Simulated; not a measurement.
# H$_{3}$Sn$_{2}$ (doublet): what the fields show

```xyz
5

Sn   -0.3727    0.1548   -2.1006
Sn    0.2274    0.3802    0.5889
H    -0.7898   -1.5262   -1.7205
H     0.8003    1.7944    1.3951
H     0.1348   -0.8032    1.8371
```

Geometry: PBE0-D4/def2-TZVP; core potentials replace the inner electrons of Sn.

These are results of UKS PBE0-D4/def2-TZVP, not measurements.

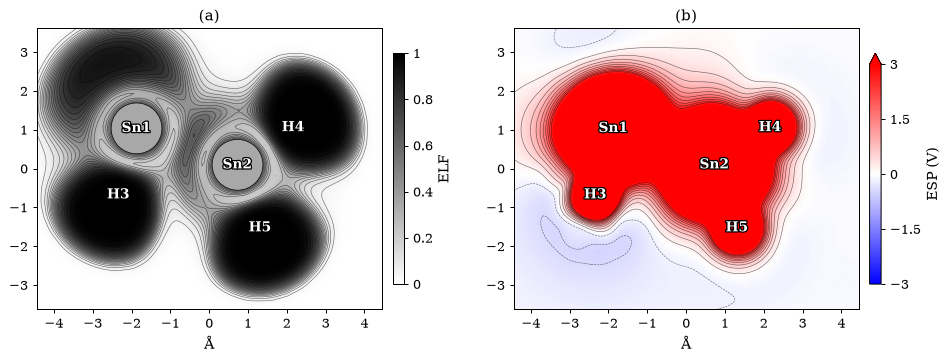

Figure 1. (a) ELF; (b) electrostatic potential on the molecular plane. Grey discs cover the atomic cores in the ELF map.

### Read the bonding off the picture.

The plane passes through Sn and H nuclei. Sn–Sn (2.76 Å): the ELF peaks at about 0.65 between the atoms. Sn–H (1.72 Å): the ELF climbs to about 1 towards the hydrogen. In this plane, outside the dense part of the molecule, the potential is most negative (−0.5 V) near H3.

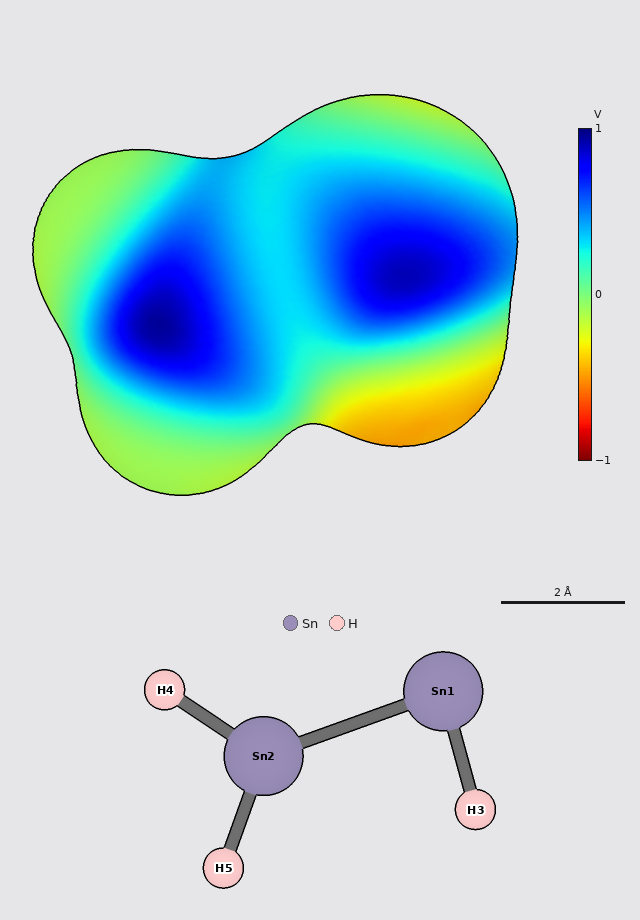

Figure 2. The electrostatic potential painted on the density surface at 0.001 e/bohr³, seen across its widest extent; the colour scale runs from red (negative) to blue (positive). The bare structure is drawn below in the same view.

### Where is the surface potential most negative and most positive?

The most negative region (about −0.5 V) lies over H3, the most positive (about +0.9 V) over Sn1 and Sn2.

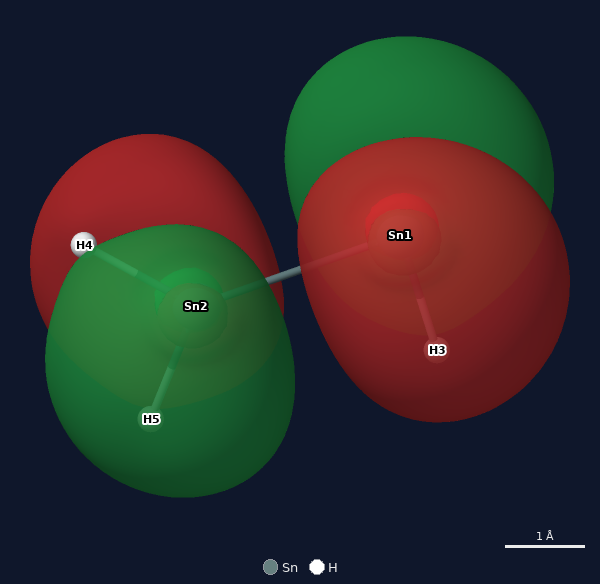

Figure 3. The LUMO (α) at ±0.05 Å⁻³ᐟ² (green and red are the two phases), seen at a tilt.

### What is the character of this orbital?

It lies mainly on Sn1 (about 55 %) and Sn2 (about 40 %); it changes sign across the molecular plane (π type); π-antibonding (a node) across Sn1–Sn2. Its energy is −2.54 eV.

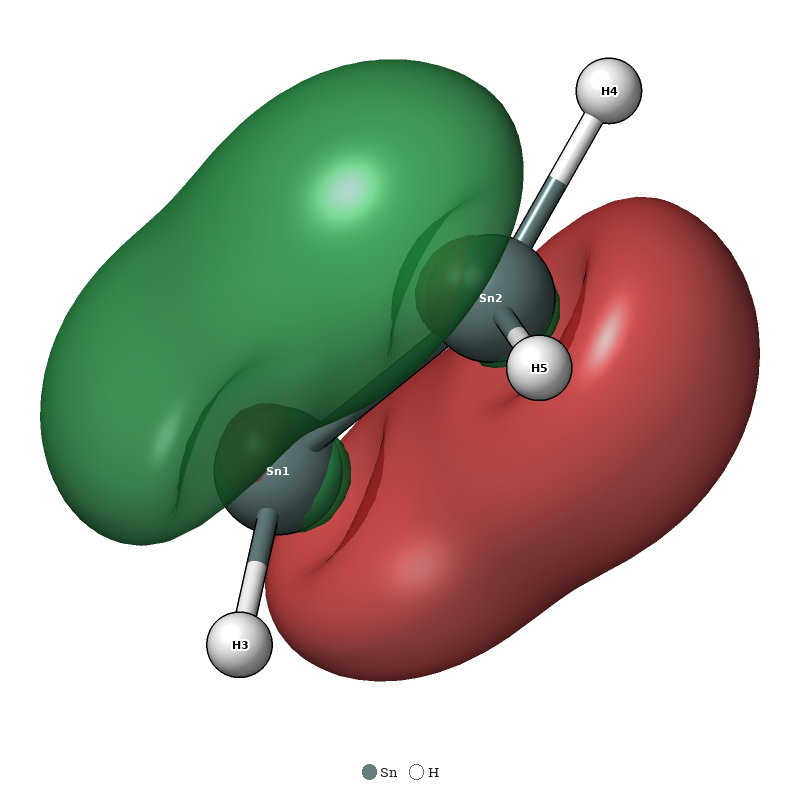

Figure 4. One frontier orbital at ±0.1 Å⁻³ᐟ² (green and red are the two phases), seen at an oblique angle.

### Which orbital is it: HOMO (α) or LUMO (α)?

The HOMO (α), at −5.71 eV. Its weight (Hirshfeld) is mainly on Sn2 (about 55 %) and Sn1 (about 40 %); it changes sign across the molecular plane (π type); π-bonding across Sn1–Sn2.

Run time: the PBE0-D4/def2-TZVP single point behind this (5 atoms in its input) took 2.4 s (wall time) on 4 threads of Arm Neoverse V2. The command was `dft run in.yaml --threads 4 --pin off --events-out ev --progress --plain --max-ram 3916MiB`. The host was shared, and the program was a development build.
